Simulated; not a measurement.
# 2H-WS₂ monolayer: how its atoms lie

2H-WS₂ monolayer; a = 3.159 Å in the plane. Cell and atoms were relaxed with PBE with D3(BJ) dispersion.

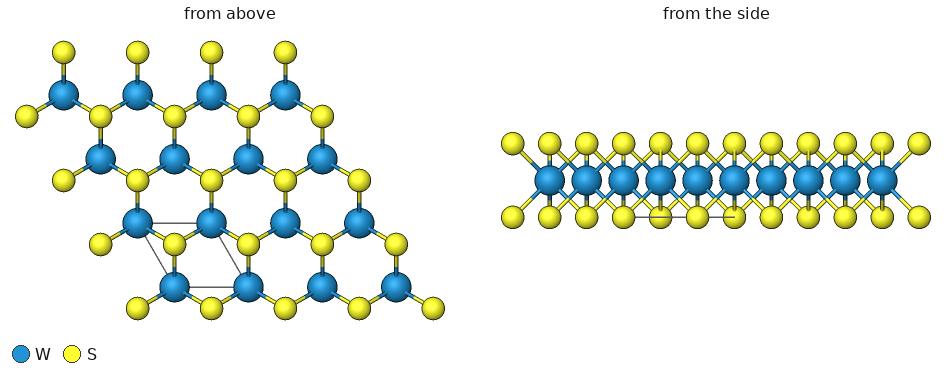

From bottom to top the planes hold S, W, S, and the layer measures 3.15 Å from the lowest to the highest nuclei. Each W has six S neighbours, 2.41 Å away, at the corners of a trigonal prism. Seen from above, the lower neighbours of W hide right under the upper ones, as in any trigonal prism that stands upright.

The run (cell relaxation, PBE-D3(BJ), WS2, 3 atoms, k-mesh 12×12×1, cutoff 420 eV) took 28 s on 4 threads of Arm Neoverse N1, shared host.
